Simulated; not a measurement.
**Correcting a cheap level on molecular compounds of Zr**

The vertical ionisation energy (cation less neutral) in eV of 6 molecular compounds of Zr: x at MP2/def2-TZVPP, y at CCSD(T)/def2-TZVPP. Shapes, held fixed at every level: PBE0-D4/def2-TZVP. Flexible molecules stand in one conformer, not always the lowest. Programs: an electronic-structure code.

| molecule | x (eV) | y (eV) |
| --- | --- | --- |
| C2H9IN2OZr (SMILES C[N](C)[Zr]([NH2])([OH])[I]) | 8.67 | 8.34 |
| CH3ClF2SeZr (SMILES C[Se][Zr]([F])([F])[Cl]) | 9.42 | 9.32 |
| C2H6F2INZr (SMILES C[N](C)[Zr]([F])([F])[I]) | 9.42 | ? |
| CH5ClFNOZr (SMILES C[NH][Zr]([OH])([F])[Cl]) | 9.56 | 9.30 |
| CH4Cl3NZr (SMILES C[NH][Zr]([Cl])([Cl])[Cl]) | 10.01 | 9.71 |
| C3H5FO2Zr (SMILES C#[C][Zr]([OH])([F])[O]C) | 10.46 | 10.20 |

Task: Fit y = c + s·x to the known rows and predict y for C2H6F2INZr.

Result: 
1. Means of the 5 rows: x = 9.6240, y = 9.374.
2. Σ(Δx)² = 1.8037, Σ(Δx·Δy) = 1.8224, so the slope is 1.8224/1.8037 = 1.0104.
3. Intercept: 9.374 − (1.0104) × 9.6240 = -0.350. The largest residual of the fit is 0.15.
4. C2H6F2INZr: -0.350 + 1.0104 × 9.42 = 9.17 eV.

CCSD(T)/def2-TZVPP gives 9.05 eV, so the prediction is off by +0.12 eV, within the largest residual. Uncorrected, MP2/def2-TZVPP misses it by +0.37 eV, and the other rows by 0.25 on average. The line removes about 70 % of this miss. Left out in turn, the other rows are missed by 0.11 eV on average, so much of the error is systematic among these molecules. Cations run unrestricted. For atoms past krypton def2 sets carry core potentials with scalar relativity. Relativity is left out for Se. Outer-core shells of I, Se, Zr are correlated, in sets that cover them unevenly.

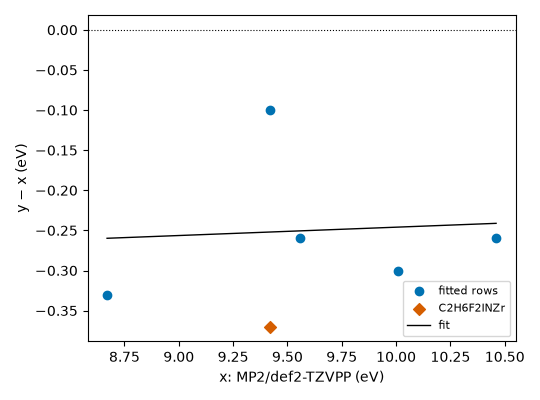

The correction y − x against x, with the fitted line and the withheld molecule.

Cost: 6 timed runs behind this (CCSD(T)/def2-TZVPP single point; inputs of 9 to 16 atoms) needed 7 to 50 s of wall time each (median 14 s), on one NVIDIA H100 GPU, with 2 to 4 threads of AMD EPYC 7R13 (where recorded). Launch command of the longest: `dft run in.yaml --threads 2 --pin off --events-out ev --progress --plain --max-ram 22528MiB --backend cuda --devices 0, --max-vram 18GiB`. Some hosts and some GPUs were shared with other jobs. The program was a development build.
